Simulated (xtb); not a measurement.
# Energy and gradient calculation, with input and output: CH$_{3}$FSSi

- system: CH$_{3}$FSSi, SMILES CS[Si]F
- method: GFN2-xTB, GBSA solvent chcl3 (xtb 6.7.1)

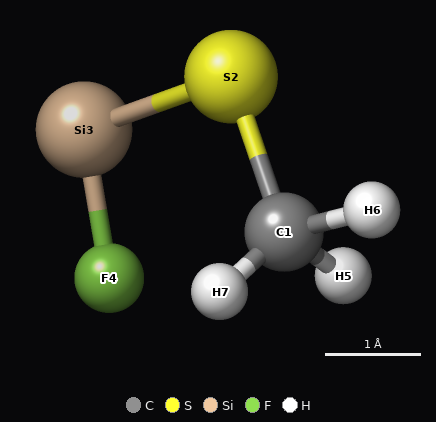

Figure 1. The structure as given in the input (ball-and-stick view, seen at a tilt; atoms are numbered from 1 in the order of the input).

Input file (mol.json):
```
{"schema_name": "qcschema_molecule", "schema_version": 2, "symbols": ["C", "S", "Si", "F", "H", "H", "H"], "geometry": [-0.79826756, 1.20391428, -0.24189628, 1.80243401, 0.85391054, 1.90472866, 2.94173855, -3.07716577, 0.99031476, 0.70729425, -3.71882228, -0.89818116, -2.47888037, 0.10746306, 0.43244304, -1.63411043, 3.27383902, 0.2855962, -0.41997651, 1.12291495, -2.16143851], "molecular_charge": 0, "molecular_multiplicity": 1}
```

File input.inp:
```
$scc
   broydamp=0.6
$end
```

Hardware: 1 thread of Intel Xeon (Sapphire Rapids), 192 GiB of memory available, shared host.

Run as:
```bash
xtb mol.json --gbsa chcl3 --etemp 1 -I input.inp --grad > mol.out 2> xtb.err
```

Log:
```
* xtb version 6.7.1
   ID    Z sym.   atoms
    1    6 C      1
    2   16 S      2
    3   14 Si     3
    4    9 F      4
    5    1 H      5-7

           -------------------------------------------------
          |                Calculation Setup                |
           -------------------------------------------------

          program call               : xtb mol.json --gbsa chcl3 --etemp 1 -I input.inp --grad
          coordinate file            : mol.json
          omp threads                :                     1

           -------------------------------------------------
          |                 G F N 2 - x T B                 |
           -------------------------------------------------

      * Hamiltonian:
        H0-scaling (s, p, d)           1.850000    2.230000    2.230000
        zeta-weighting                 0.500000
      * Dispersion:
        s8                             2.700000
        a1                             0.520000
        a2                             5.000000
        s9                             5.000000
      * Repulsion:
        kExp                           1.500000    1.000000
        rExp                           1.000000
      * Coulomb:
        alpha                          2.000000
        third order                    shell-resolved
        anisotropic                    true
        a3                             3.000000
        a5                             4.000000
        cn-shift                       1.200000
        cn-exp                         4.000000
        max-rad                        5.000000

      * Solvation model:               GBSA
        Solvent                        chcl3
        Parameter file                 internal GFN2-xTB/GBSA
        Dielectric constant                4.8100E+00
        Reference state                gsolv [1 M gas/solution]
        Free energy shift                  4.1068E-03 Eh       2.5771E+00 kcal/mol
        Temperature                        2.9815E+02 K
        Density                            1.4900E+00 kg/L
        Solvent mass                       1.1938E+02 g/mol
        Interaction kernel             Still
        Born radius scaling (c1)           1.3539E+00
        Born radii integrator          GBOBC
        Born offset                        1.4626E-02 a0       2.7639E-02 AA
        H-bond correction              false
        Ion screening                  false
        Surface tension                    1.0000E-05 Eh       1.5569E+01 dyn/cm
        Grid points                               230 per atom

          ...................................................
          :                      SETUP                      :
          :.................................................:
          :  # basis functions                  31          :
          :  # atomic orbitals                  29          :
          :  # shells                           13          :
          :  # electrons                        24          :
          :  max. iterations                   250          :
          :  Hamiltonian                  GFN2-xTB          :
          :  restarted?                      false          :
          :  GBSA solvation                   true          :
          :  PC potential                    false          :
          :  electronic temp.            1.0000000     K    :
          :  accuracy                    1.0000000          :
          :  -> integral cutoff          0.2500000E+02      :
          :  -> integral neglect         0.1000000E-07      :
          :  -> SCF convergence          0.1000000E-05 Eh   :
          :  -> wf. convergence          0.1000000E-03 e    :
          :  Broyden damping             0.6000000          :
          :  net charge                          0          :
          :  unpaired electrons                  0          :
          ...................................................

 iter      E             dE          RMSdq      gap      omega  full diag
   1    -13.4452724 -0.134453E+02  0.814E+00    2.89       0.0  T
   2    -13.4647160 -0.194435E-01  0.350E+00    2.37       1.0  T
   3    -13.4637359  0.980024E-03  0.218E+00    2.60       1.0  T
   4    -13.4706980 -0.696202E-02  0.942E-01    2.45       1.0  T
   5    -13.4715274 -0.829450E-03  0.454E-01    2.60       1.0  T
   6    -13.4712806  0.246843E-03  0.435E-01    2.47       1.0  T
   7    -13.4718855 -0.604953E-03  0.725E-02    2.53       1.0  T
   8    -13.4718926 -0.711473E-05  0.385E-02    2.55       1.0  T
   9    -13.4718948 -0.219572E-05  0.125E-02    2.54       3.0  T
  10    -13.4718950 -0.128862E-06  0.158E-03    2.54      23.9  T
  11    -13.4718950 -0.977794E-09  0.222E-04    2.54     170.6  T
  12    -13.4718950 -0.129958E-10  0.657E-05    2.54     575.1  T

   *** convergence criteria satisfied after 12 iterations ***

         #    Occupation            Energy/Eh            Energy/eV
      -------------------------------------------------------------
         1        2.0000           -0.8597744             -23.3957
       ...           ...                  ...                  ...
         6        2.0000           -0.5326698             -14.4947
         7        2.0000           -0.5099320             -13.8760
         8        2.0000           -0.4974106             -13.5352
         9        2.0000           -0.4783768             -13.0173
        10        2.0000           -0.4574708             -12.4484
        11        2.0000           -0.3744802             -10.1901
        12        2.0000           -0.3678487             -10.0097 (HOMO)
        13                         -0.2744620              -7.4685 (LUMO)
        14                         -0.2076359              -5.6501
        15                         -0.1926731              -5.2429
        16                         -0.1418571              -3.8601
        17                         -0.0646825              -1.7601
       ...                                ...                  ...
        29                          0.8416348              22.9020
      -------------------------------------------------------------
                  HL-Gap            0.0933867 Eh            2.5412 eV
             Fermi-level                  NaN Eh               NaN eV

 SCC (total)                   0 d,  0 h,  0 min,  0.007 sec
 SCC setup                      ...        0 min,  0.000 sec (  3.096%)
 Dispersion                     ...        0 min,  0.000 sec (  0.505%)
 classical contributions        ...        0 min,  0.000 sec (  0.182%)
 integral evaluation            ...        0 min,  0.001 sec ( 18.773%)
 iterations                     ...        0 min,  0.004 sec ( 50.207%)
 molecular gradient             ...        0 min,  0.002 sec ( 24.802%)
 printout                       ...        0 min,  0.000 sec (  1.739%)

         :::::::::::::::::::::::::::::::::::::::::::::::::::::
         ::                     SUMMARY                     ::
         :::::::::::::::::::::::::::::::::::::::::::::::::::::
         :: total energy             -13.398960411054 Eh    ::
         :: total w/o Gsasa/hb       -13.396051246000 Eh    ::
         :: gradient norm              0.124308997810 Eh/a0 ::
         :: HOMO-LUMO gap              2.541180450408 eV    ::
         ::.................................................::
         :: SCC energy               -13.471894356791 Eh    ::
         :: -> isotropic ES            0.024486522062 Eh    ::
         :: -> anisotropic ES         -0.000766314527 Eh    ::
         :: -> anisotropic XC          0.000479132813 Eh    ::
         :: -> dispersion             -0.004340857082 Eh    ::
         :: -> Gsolv                  -0.007116770457 Eh    ::
         ::    -> Gelec               -0.004207605403 Eh    ::
         ::    -> Gsasa               -0.007015959829 Eh    ::
         ::    -> Ghb                  0.000000000000 Eh    ::
         ::    -> Gshift               0.004106794775 Eh    ::
         :: repulsion energy           0.072933945737 Eh    ::
         :: add. restraining           0.000000000000 Eh    ::
         :: total charge              -0.000000000000 e     ::
         :::::::::::::::::::::::::::::::::::::::::::::::::::::

           -------------------------------------------------
          |                Property Printout                |
           -------------------------------------------------

    * Orbital Energies and Occupations

         #    Occupation            Energy/Eh            Energy/eV
      -------------------------------------------------------------
         1        2.0000           -0.8597744             -23.3957
         2        2.0000           -0.7145229             -19.4432
         3        2.0000           -0.6208995             -16.8955
         4        2.0000           -0.6000216             -16.3274
         5        2.0000           -0.5337499             -14.5241
         6        2.0000           -0.5326698             -14.4947
         7        2.0000           -0.5099320             -13.8760
         8        2.0000           -0.4974106             -13.5352
         9        2.0000           -0.4783768             -13.0173
        10        2.0000           -0.4574708             -12.4484
        11        2.0000           -0.3744802             -10.1901
        12        2.0000           -0.3678487             -10.0097 (HOMO)
        13                         -0.2744620              -7.4685 (LUMO)
        14                         -0.2076359              -5.6501
        15                         -0.1926731              -5.2429
        16                         -0.1418571              -3.8601
        17                         -0.0646825              -1.7601
        18                         -0.0366007              -0.9960
        19                         -0.0215918              -0.5875
        20                         -0.0012221              -0.0333
        21                          0.0063684               0.1733
        22                          0.0301986               0.8217
        23                          0.0491977               1.3387
       ...                                ...                  ...
        29                          0.8416348              22.9020
      -------------------------------------------------------------
                  HL-Gap            0.0933867 Eh            2.5412 eV
             Fermi-level                  NaN Eh               NaN eV

     #   Z          covCN         q      C6AA      α(0)
     1   6 C        3.698    -0.020    21.101     6.570
     2  16 S        1.838    -0.388   158.130    21.165
     3  14 Si       1.572     0.532   180.943    28.639
     4   9 F        0.706    -0.249    11.763     4.050
     5   1 H        0.920     0.044     2.397     2.421
     6   1 H        0.878     0.018     2.771     2.606
     7   1 H        0.929     0.062     2.175     2.306

 Mol. C6AA /au·bohr⁶  :       1455.417737
 Mol. C8AA /au·bohr⁸  :      64241.777815
 Mol. α(0) /au        :         67.758035

Wiberg/Mayer (AO) data.
largest (>0.10) Wiberg bond orders for each atom

 ---------------------------------------------------------------------------
     #   Z sym  total        # sym  WBO       # sym  WBO       # sym  WBO
 ---------------------------------------------------------------------------
     1   6 C    3.975 --     2 S    1.023     7 H    0.983     5 H    0.981
                             6 H    0.977
     2  16 S    2.195 --     3 Si   1.107     1 C    1.023
     3  14 Si   2.339 --     4 F    1.205     2 S    1.107
     4   9 F    1.242 --     3 Si   1.205
     5   1 H    0.998 --     1 C    0.981
     6   1 H    1.000 --     1 C    0.977
     7   1 H    0.996 --     1 C    0.983
 ---------------------------------------------------------------------------

Topologies differ in total number of bonds
Writing topology from bond orders to xtbtopo.mol

molecular dipole:
                 x           y           z       tot (Debye)
 q only:        0.542      -0.933      -0.093
   full:       -0.248      -0.469      -0.462       1.788
molecular quadrupole (traceless):
                xx          xy          yy          xz          yz          zz
 q only:        3.152      -7.320       0.186       0.562      -4.814      -3.338
  q+dip:        1.044      -3.681       0.115      -3.185      -3.821      -1.159
   full:        0.416      -3.164       0.339      -3.694      -3.817      -0.756

           -------------------------------------------------
          | TOTAL ENERGY              -13.398960411054 Eh   |
          | GRADIENT NORM               0.124308997810 Eh/α |
          | HOMO-LUMO GAP               2.541180450408 eV   |
           -------------------------------------------------

------------------------------------------------------------------------
------------------------------------------------------------------------
 total:
 *  cpu-time:     0 d,  0 h,  0 min,  0.020 sec
 * ratio c/w:     1.000 speedup
 SCF:
 *  cpu-time:     0 d,  0 h,  0 min,  0.007 sec
 * ratio c/w:     1.000 speedup
```

Standard error:
```
normal termination of xtb
```

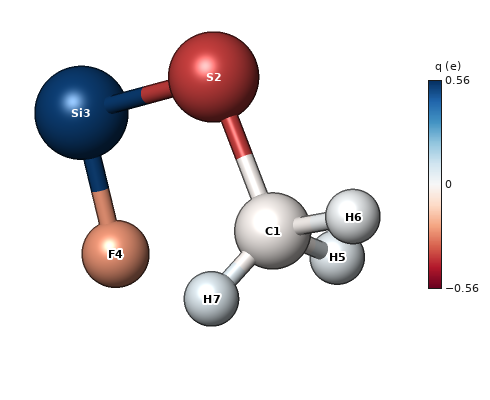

Figure 2. Mulliken charges, as the colour of each atom (ball-and-stick view, seen at a tilt; atoms are numbered from 1 in the order of the input). By element: C −0.02, S −0.39, Si +0.53, F −0.25 and H +0.02 to +0.06 e.

Key numbers:

```csv
quantity,value
outcome,converged
electrons treated,24
total energy,−13.398960 hartree
dispersion energy,−0.004341 hartree
solvation energy,−0.007117 hartree
basis functions,31
largest force,5.120 eV/Å
HOMO,−10.01 eV
LUMO,−7.47 eV
dipole moment,1.79 D
peak memory,0.071 GiB
```

Settings chosen away from the usual ones: method = gfn2-xtb; task = gradient; x = {"etemp": 1, "broyden_damping": 0.6}; geo = {"prev": 1, "rattle": 0.05}; partner = rattled; sm = GBSA; solvent = chcl3.
